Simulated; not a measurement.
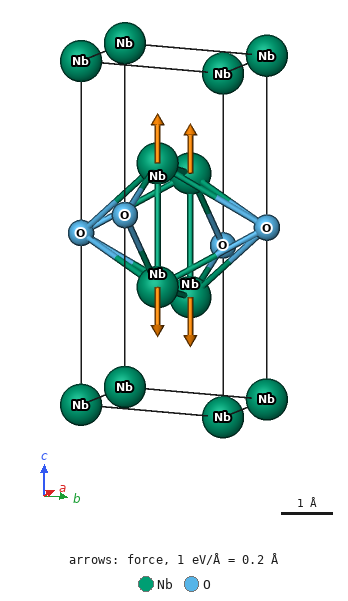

Starting geometry of a crystal of Nb$_{5}$O (a generated structure, set up in P6/mmm) (coarse preliminary run) with the computed forces as orange arrows. Style: ball-and-stick. Shown: the cell of the calculation, from a free direction.

All numbers below come from an electronic-structure code, DFT PBE, scalar-relativistic, plane waves, PAW.

Input file:
```yaml
crystal:
  lattice:
    - [3.87772041, 0.0, 0.0]
    - [-1.9388602, 3.35820438, 0.0]
    - [0.0, 0.0, 6.89430249]
  atoms:
    - { symbol: Nb, position: [0.33333333, 0.66666667, 0.32014135] }
    - { symbol: Nb, position: [0.66666667, 0.33333333, 0.32014135] }
    - { symbol: Nb, position: [0.66666667, 0.33333333, 0.67985865] }
    - { symbol: Nb, position: [0.33333333, 0.66666667, 0.67985865] }
    - { symbol: Nb, position: [0.0, 0.0, 0.0] }
    - { symbol: O, position: [0.0, 0.0, 0.5] }
basis:
  ecutwfc: 420
kpoints:
  mp_grid: { grid: [6, 6, 4] }
hamiltonian:
  xc: pbe
scf:
  occupations: { method: gaussian, width: 0.1 }
  lower_state_search: "off"
output:
  forces: true
  stress: true
  eigenvalues: true
relax:
  adjacent_minimum: "off"
  f_tol: 0.04
  max_steps: 70
  cell: { stress_tol: 0.4 }
```

Run as
```bash
dft run input.yaml --threads 1 --pin off --max-ram 2560MiB --backend cpu --events-out ev --progress --plain --runs-dir out
```

What follows when this structure is relaxed?

It isn't relaxed: the largest force vector, on Nb atoms, is 5.07 eV/Å. The atoms end up moving mostly along the starting forces (cosine between the two patterns 1.00). The energy falls by 1397 meV per atom in 10 accepted moves (13 points after the start). The largest force component goes from 5.1 to 0.00021 eV/Å. The pressure goes from 44.55 to −0.14 GPa. The line search rejected the trial step at point 7 of the run, counted from 0. The SCF was repeated twice at an unchanged geometry on a basis and grid sized afresh for the cell, which shifted the energy by 37.2 meV per atom at most. The largest moves relative to the cell, 0.41 Å, are those of Nb1, Nb2, Nb3 and Nb4. Nb3 goes along +c. O stays in place. The drawn cell changes as follows: a = b 3.878 → 4.694 Å (+21.0 %), c 6.894 → 5.321 Å (−22.8 %); the volume changes by +13.1 %. Among the contacts that change: Nb1–Nb4 4.414 → 2.581 Å, Nb5–O6 3.447 → 2.660 Å, Nb1–O6 2.559 → 3.036 Å, Nb1–Nb2 2.239 → 2.710 Å. New near contacts form: Nb1–Nb4 (4.41 → 2.58 Å), Nb2–Nb3 (4.41 → 2.58 Å), Nb5–O6 (3.45 → 2.66 Å). The space group stays P6/mmm (No. 191). Cost: 80 s on 1 thread of Arm Neoverse V1 (shared host), peak memory 0.38 GiB.
